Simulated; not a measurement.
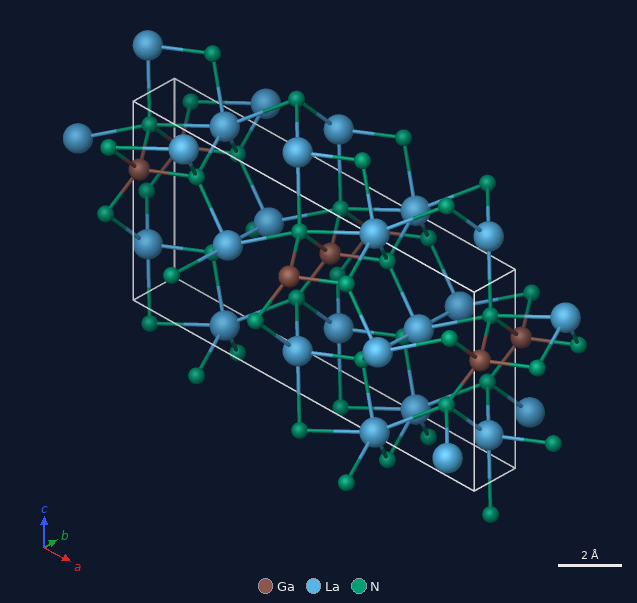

View slightly off an axis, drawn as a ball-and-stick model. The wireframe shows the conventional unit cell. The first bonded neighbours in the surrounding cells are also shown.

La₃GaN₄, space group Cm (No. 8), a = 12.905 Å, b = 3.885 Å, c = 6.546 Å, α = 90.00°, β = 115.06°, γ = 90.00°. It goes back to a structure type filled with these elements by a generator (whether the compound takes this form wasn't checked). Earlier steps of the study, as a rule a relaxation of our own, may have changed the cell and positions, so they can lie some per cent off the listed ones. It went into a calculation with the program.

This one geometry was computed with an electronic-structure code (DFT, plane waves, PAW) at five levels of theory: PBE with spin-orbit coupling, PBE, HSE06, r2SCAN and PBE0. It was relaxed beforehand with r2SCAN.

Which level gives the highest pressure at this volume, and what does that say about its equilibrium volume?

Answer. Highest: PBE with spin-orbit coupling (1.2 GPa) and PBE (1.3 GPa), which points to the largest equilibrium volume. Lowest, with the smallest volume: HSE06 (-0.8 GPa) and PBE0 (-0.8 GPa). Levels within 0.5 GPa of each other can't be told apart.

How does the band gap change with the level of theory?

Answer. PBE with spin-orbit coupling: a gap of 0.42 eV, indirect; PBE: a gap of 0.47 eV, indirect; r2SCAN: a gap of 0.71 eV, indirect; HSE06: a gap of 1.35 eV, indirect; PBE0: a gap of 2.02 eV, indirect.

Collect the results in a table.

Answer.
| level | cutoff (eV) | k-mesh of the run's cell | gap (eV) | pressure (GPa) |
| --- | --- | --- | --- | --- |
| PBE with spin-orbit coupling | 420 | 8×8×4 | 0.42 | 1.2 |
| PBE | 420 | 8×8×4 | 0.47 | 1.3 |
| HSE06 | 420 | 4×4×4 | 1.35 | -0.8 |
| r2SCAN | 500 | 8×8×4 | 0.71 | 0.0 |
| PBE0 | 420 | 4×4×4 | 2.02 | -0.8 |

Gaps are taken on the k-mesh, the band path or extra points of each run.

Cost: 5 timed runs behind this (inputs of 8 atoms) took 33 s to 2.1 min of wall time each (median 52 s), on 2 threads of AMD EPYC 7R13 (Zen 3), plus one NVIDIA H100 GPU for 3 of the runs. Among them: PBE band structure, 33 s on 2 threads; r2SCAN single point, 52 s on 2 threads; HSE06 single point, 2 min on one NVIDIA H100 GPU, with 2 threads; PBE0 single point, 2.1 min on one NVIDIA H100 GPU, with 2 threads. The times give a sense of scale, and aren't a controlled comparison. The hosts were shared, so the times are rough. The program was a development build.
